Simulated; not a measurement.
# Gap series from Be(0001) / 3.5 Å vacuum / Be(0001), part 2 of 2

Aim: how fast does the conductance fall with the vacuum gap, starting from Be(0001) / 3.5 Å vacuum / Be(0001)?

unnamed code; plane-wave DFT, PBEsol, PAW files; density and current solved under bias between two reservoirs (Landauer), atoms on ideal sites.

So far, voltage drop at 0.25 V (V): step 2 (the sweep at 3.5 Å) 0.193; step 3 (another cell, gap 4.5 A, plane to plane) 0.235.

**4. Gap of 5.5 Å, plane to plane**

The gap changes to 5.5 Å.

The cell differs from the one that the last finished run ended in (c 65.083 → 66.083 Å).

input.yaml

```yaml
crystal:
  lattice:
    - [2.2866, 0.0, 0.0]
    - [-1.1433, 1.9802536883, 0.0]
    - [0.0, 0.0, 66.0829]
  atoms:
    - { symbol: Be, position: [0.3333333333, 0.6666666667, 0.1059275546] }
    - { symbol: Be, position: [0.6666666667, 0.3333333333, 0.1330397122] }
    - { symbol: Be, position: [0.3333333333, 0.6666666667, 0.1601518698] }
    - { symbol: Be, position: [0.6666666667, 0.3333333333, 0.1872640275] }
    - { symbol: Be, position: [0.3333333333, 0.6666666667, 0.2143761851] }
    - { symbol: Be, position: [0.6666666667, 0.3333333333, 0.2414883427] }
    - { symbol: Be, position: [0.3333333333, 0.6666666667, 0.2686005003] }
    - { symbol: Be, position: [0.6666666667, 0.3333333333, 0.2957126579] }
    - { symbol: Be, position: [0.3333333333, 0.6666666667, 0.3228248155] }
    - { symbol: Be, position: [0.6666666667, 0.3333333333, 0.3499369731] }
    - { symbol: Be, position: [0.3333333333, 0.6666666667, 0.3770491307] }
    - { symbol: Be, position: [0.6666666667, 0.3333333333, 0.4041612883] }
    - { symbol: Be, position: [0.3333333333, 0.6666666667, 0.4312734459] }
    - { symbol: Be, position: [0.6666666667, 0.3333333333, 0.4583856035] }
    - { symbol: Be, position: [0.6666666667, 0.3333333333, 0.5416143965] }
    - { symbol: Be, position: [0.3333333333, 0.6666666667, 0.5687265541] }
    - { symbol: Be, position: [0.6666666667, 0.3333333333, 0.5958387117] }
    - { symbol: Be, position: [0.3333333333, 0.6666666667, 0.6229508693] }
    - { symbol: Be, position: [0.6666666667, 0.3333333333, 0.6500630269] }
    - { symbol: Be, position: [0.3333333333, 0.6666666667, 0.6771751845] }
    - { symbol: Be, position: [0.6666666667, 0.3333333333, 0.7042873421] }
    - { symbol: Be, position: [0.3333333333, 0.6666666667, 0.7313994997] }
    - { symbol: Be, position: [0.6666666667, 0.3333333333, 0.7585116573] }
    - { symbol: Be, position: [0.3333333333, 0.6666666667, 0.7856238149] }
    - { symbol: Be, position: [0.6666666667, 0.3333333333, 0.8127359725] }
    - { symbol: Be, position: [0.3333333333, 0.6666666667, 0.8398481302] }
    - { symbol: Be, position: [0.6666666667, 0.3333333333, 0.8669602878] }
    - { symbol: Be, position: [0.3333333333, 0.6666666667, 0.8940724454] }
kpoints:
  mp_grid: { grid: [10, 10, 1] }
hamiltonian:
  xc: pbesol
scf:
  occupations: { method: fermi_dirac, width: 0.1 }
  max_iter: 80
output:
  current_voltage:
    leads: [[6, 8], [20, 22]]
    bias: [0.25, 0.5, 1.0]
    kmesh: [22, 22]
    de: 0.036
    electrode_ends: [13, 14]
  write_potential: true
  write_density: true
  volumetric_format: npy
```

Launch:

```bash
dft run input.yaml --threads 8 --pin off --max-ram 14336MiB --backend cpu --events-out ev --progress --plain --runs-dir out
```

Numbers of over 12 decimals in the logs are rounded to 6 here.

Output:

```text
[...]
Crystal: 28 atoms, lattice volume = 299.227 Å³
Basis set: ecut = 420 eV, 5825 PW (Γ)
Bands: 56, of which v1, the nominal top of the filled ones, is band 28 counted from 1 (27 counted from 0)
Symmetry: 12 space group operations
[...]
k-points: 14 of 100 (time reversal used)
[...]
k-point 13: bands = [... 24 lower, 4.3042, 4.3043, 4.3480, 4.3480, 4.5069, 4.5069, 4.6589, 4.6594, ... 24 higher]
--- Current–voltage curve ---
[...]
electrodes : end at 30.29 and 35.79 Å
  density    : 77 bands, filled at a thermal energy of 1.000e-1 eV; current at 300 K
[...]
+0.25     1.2707e-9          8.4737e-10            1.2705e-9      1.2299e-14     +0.247           1.98e-3           86.5   8
[...]
At 0 V the conductance is 7.0335e-9 S, 1.5533e11 S/m².
[key lines of the parts left out:]
SCF converged after 7 iterations
Free energy (F): -2527.296103 eV
Fermi energy:    4.515269 eV
```

Wall time 25 s (8 threads of Intel Xeon 6975P-C (Granite Rapids), shared host); peak memory 1.3 GiB.

Numbers from this step:

```yaml
free_energy: -2527.2961 eV
energy_at_zero_smearing: -2527.2089 eV
fermi_energy: 4.515 eV
conductance_at_0_v: 1.55e11 S/m²
conductance_at_0_v_per_cell: 9.08e-5 G₀
current_at_0p25_v: 1.27e-9 A
voltage_drop_at_0p25_v: 0.2471 V
current_at_0p5_v: 1.86e-9 A
voltage_drop_at_0p5_v: 0.4967 V
current_at_1_v: 3.67e-9 A
voltage_drop_at_1_v: 0.9948 V
i_v_at_the_lowest_positive_bias_per_cell: 6.56e-5 G₀
```

Cell area 4.528 Å². Current through one cell, I against bias:

```tsv
bias (V)	current through one cell, I (nA)
0.000	0
0.250	1.27
0.500	1.86
1.000	3.67
```

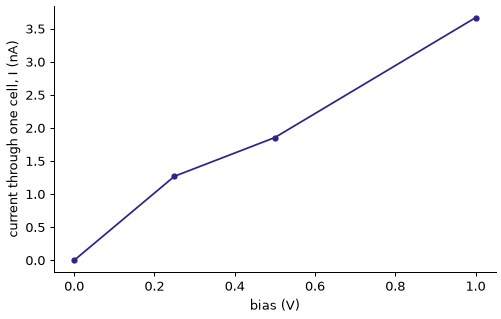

Current through one cell, I against bias.

I/V at 0.25 V is 6.56e-5 G0 per cell, against 0.001512 at 4.5 Å. The conductance at 0 V is 1.4 times that: the 0 V transmission averaged over ±0.125 eV is 9.6e-5; the step from there to 6.6e-5 is the change of the transmission under bias.

**5. The sweep at 6.5 Å, gap 6.5 A, plane to plane**

The gap changes to 6.5 Å.

The cell differs from the one that the last finished run ended in (c 66.083 → 67.083 Å).

input.yaml

```yaml
crystal:
  lattice:
    - [2.2866, 0.0, 0.0]
    - [-1.1433, 1.9802536883, 0.0]
    - [0.0, 0.0, 67.0829]
  atoms:
    - { symbol: Be, position: [0.3333333333, 0.6666666667, 0.1043485001] }
    - { symbol: Be, position: [0.6666666667, 0.3333333333, 0.1310564988] }
    - { symbol: Be, position: [0.3333333333, 0.6666666667, 0.1577644974] }
    - { symbol: Be, position: [0.6666666667, 0.3333333333, 0.184472496] }
    - { symbol: Be, position: [0.3333333333, 0.6666666667, 0.2111804946] }
    - { symbol: Be, position: [0.6666666667, 0.3333333333, 0.2378884932] }
    - { symbol: Be, position: [0.3333333333, 0.6666666667, 0.2645964918] }
    - { symbol: Be, position: [0.6666666667, 0.3333333333, 0.2913044904] }
    - { symbol: Be, position: [0.3333333333, 0.6666666667, 0.318012489] }
    - { symbol: Be, position: [0.6666666667, 0.3333333333, 0.3447204876] }
    - { symbol: Be, position: [0.3333333333, 0.6666666667, 0.3714284862] }
    - { symbol: Be, position: [0.6666666667, 0.3333333333, 0.3981364849] }
    - { symbol: Be, position: [0.3333333333, 0.6666666667, 0.4248444835] }
    - { symbol: Be, position: [0.6666666667, 0.3333333333, 0.4515524821] }
    - { symbol: Be, position: [0.6666666667, 0.3333333333, 0.5484475179] }
    - { symbol: Be, position: [0.3333333333, 0.6666666667, 0.5751555165] }
    - { symbol: Be, position: [0.6666666667, 0.3333333333, 0.6018635151] }
    - { symbol: Be, position: [0.3333333333, 0.6666666667, 0.6285715138] }
    - { symbol: Be, position: [0.6666666667, 0.3333333333, 0.6552795124] }
    - { symbol: Be, position: [0.3333333333, 0.6666666667, 0.681987511] }
    - { symbol: Be, position: [0.6666666667, 0.3333333333, 0.7086955096] }
    - { symbol: Be, position: [0.3333333333, 0.6666666667, 0.7354035082] }
    - { symbol: Be, position: [0.6666666667, 0.3333333333, 0.7621115068] }
    - { symbol: Be, position: [0.3333333333, 0.6666666667, 0.7888195054] }
    - { symbol: Be, position: [0.6666666667, 0.3333333333, 0.815527504] }
    - { symbol: Be, position: [0.3333333333, 0.6666666667, 0.8422355026] }
    - { symbol: Be, position: [0.6666666667, 0.3333333333, 0.8689435012] }
    - { symbol: Be, position: [0.3333333333, 0.6666666667, 0.8956514999] }
kpoints:
  mp_grid: { grid: [10, 10, 1] }
hamiltonian:
  xc: pbesol
scf:
  occupations: { method: fermi_dirac, width: 0.1 }
  max_iter: 80
output:
  current_voltage:
    leads: [[6, 8], [20, 22]]
    bias: [0.25, 0.5, 1.0]
    kmesh: [22, 22]
    de: 0.036
    electrode_ends: [13, 14]
  write_potential: true
  write_density: true
  volumetric_format: npy
```

Output:

```text
[...]
Crystal: 28 atoms, lattice volume = 303.755 Å³
Basis set: ecut = 420 eV, 5913 PW (Γ)
Bands: 56, of which v1, the nominal top of the filled ones, is band 28 counted from 1 (27 counted from 0)
Symmetry: 12 space group operations
[...]
k-points: 14 of 100 (time reversal used)
[...]
density    : 77 bands, filled at a thermal energy of 1.000e-1 eV; current at 300 K
[...]
+0.25    5.3872e-11          3.2186e-11           5.3864e-11      8.4212e-14     +0.249           1.66e-3           86.9   7
      +0.5    7.6882e-11          6.5884e-11           7.6857e-11      5.9098e-14     +0.498           3.33e-3           87.1   4
        +1    1.6279e-10          1.3342e-10           1.6250e-10      2.2621e-14     +0.995           6.67e-3           87.4   5
  At 0 V the conductance is 3.0446e-10 S, 6.7239e9 S/m².
[key lines of the parts left out:]
SCF converged after 7 iterations
Free energy (F): -2527.294651 eV
Fermi energy:    4.367540 eV
```

The job ended after 23 s (8 threads; peak memory 1.3 GiB).

This step gave:

```
free energy                               : -2527.2947 eV
energy at zero smearing                   : -2527.2076 eV
Fermi energy                              : 4.368 eV
conductance at 0 V                        : 6.72e9 S/m²
conductance at 0 V per cell               : 3.93e-6 G₀
current at 0.25 V                         : 5.39e-11 A
voltage drop at 0.25 V                    : 0.2488 V
current at 0.5 V                          : 7.69e-11 A
voltage drop at 0.5 V                     : 0.4976 V
current at 1 V                            : 1.63e-10 A
voltage drop at 1 V                       : 0.9952 V
I/V at the lowest positive bias, per cell : 2.78e-6 G₀
```

Cell area 4.528 Å². Table of current through one cell, I by bias:

```tsv
bias (V)	current through one cell, I (pA)
0.000	0
0.250	53.9
0.500	76.9
1.000	163
```

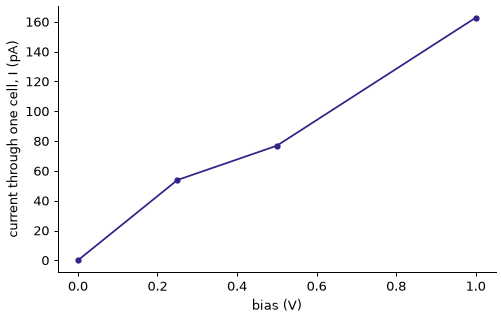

Current through one cell, I, plotted against bias.

I/V at 0.25 V is 2.78e-6 G0 per cell, against 6.56e-5 at 5.5 Å. The conductance at 0 V is 1.4 times that: the 0 V transmission averaged over ±0.125 eV is 4.2e-6; the step from there to 2.8e-6 is the change of the transmission under bias.

By hand for the two widest gaps: β = ln(6.6e-5/2.8e-6) / (6.5 − 5.5) Å = 3.16 Å⁻¹, and ħ²β²/8m = 0.9525 eV Å² × β² = 9.52 eV.

**6. Cost and result by level**

Times are for 8 threads of Intel Xeon 6975P-C (Granite Rapids), shared host. Results by setting:

```tsv
no.	gap (A, plane to plane)	I/V at the lowest positive bias, per cell (G₀)	current at 0.25 V (A)	current at 0.5 V (A)	time	memory (GiB)
1	3.5	0.02853	5.53e-7	8.86e-7	26 s	1.4
2	4.5	0.001512	2.93e-8	4.39e-8	25 s	1.3
3	5.5	6.56e-5	1.27e-9	1.86e-9	25 s	1.3
4	6.5	2.78e-6	5.39e-11	7.69e-11	23 s	1.3
```

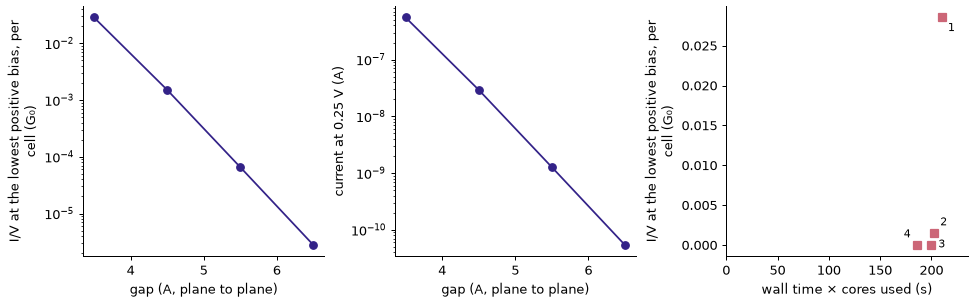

The series as plots; the last panel sets the first result against cost, with the runs numbered as in the table.

The runs together. Table of transmission per spin at 0 V, zone mean by energy, zero at the Fermi level:

```tsv
energy (eV)	3.5	4.5	5.5	6.5
-0.288	0.0424	0.00213	9.2e-5	3.8e-6
-0.252	0.0448	0.00230	9.9e-5	4.1e-6
-0.216	0.0487	0.00260	1.1e-4	4.6e-6
-0.180	0.0542	0.00316	1.3e-4	5.5e-6
-0.144	0.0601	0.00508	2.1e-4	8.4e-6
-0.108	0.0365	0.00215	9.9e-5	4.3e-6
-0.072	0.0371	0.00232	1.1e-4	4.8e-6
-0.036	0.0321	0.00215	1.0e-4	4.4e-6
0.000	0.0326	0.00179	8.2e-5	3.5e-6
0.036	0.0331	0.00188	8.6e-5	3.7e-6
0.072	0.0331	0.00200	9.2e-5	4.0e-6
0.108	0.0331	0.00215	1.0e-4	4.4e-6
0.144	0.0327	0.00235	1.1e-4	4.9e-6
0.180	0.0234	0.00104	4.5e-5	1.9e-6
0.216	0.0242	0.00107	4.6e-5	1.9e-6
0.252	0.0253	0.00110	4.7e-5	2.0e-6
0.288	0.0265	0.00113	4.8e-5	2.0e-6
```

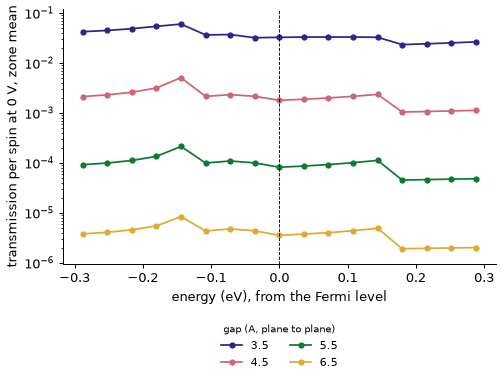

Transmission per spin at 0 V, zone mean, plotted against energy.

**7. Outcome**

```
I/V at 0.25 V, gap 3.5 Å                      : 0.02853 G0 per cell
I/V at 0.25 V, gap 4.5 Å                      : 0.001512 G0 per cell
I/V at 0.25 V, gap 5.5 Å                      : 6.56e-5 G0 per cell
I/V at 0.25 V, gap 6.5 Å                      : 2.78e-6 G0 per cell
decay constant β over all gaps                : 3.08 Å⁻¹
decay constant β between the two widest gaps  : 3.16 Å⁻¹
apparent barrier ħ²β²/8m from the widest gaps : 9.52 eV
```

**Reading.** Between the two widest gaps the current (at 0.25 V) falls by a factor of 24 per ångström (β = 3.2 Å⁻¹), an apparent barrier of 9.5 eV. The gaps are counted from plane to plane of nuclei. Over all gaps β is 3.1 Å⁻¹. That is more than any work function: where a lead has no states near the zone centre at the Fermi level, the current comes from states with a large wavevector along the surface, which adds ħ²k²/2m to the barrier. The conductance at 0 V is 1.3 times I/V at 4.5 Å, 1.4 times I/V at 5.5 Å and 1.4 times I/V at 6.5 Å. At 6.5 Å the 0 V transmission averaged over ±0.125 eV is 4.2e-6; the step from there to 2.8e-6 is the change of the transmission under bias. The decay is taken from the current. At 1 V the share of the bias that falls between the cuts in the two leads rises from 87 % at 3.5 Å to 99.5 % at 6.5 Å. On every other k-point the current at 6.5 Å differs by up to 40 % (at 0.25 V), so the mesh isn't converged.

[Logs are printed without paths, hosts, clocks, repeated set-up lines and the standing remarks that a program may print on its own settings, such as how far it seeks lower states.]

[Hosts, paths, dates, database ids (printed as entryN), source tags and the programs' standing remarks are cut or masked in the printed files.]
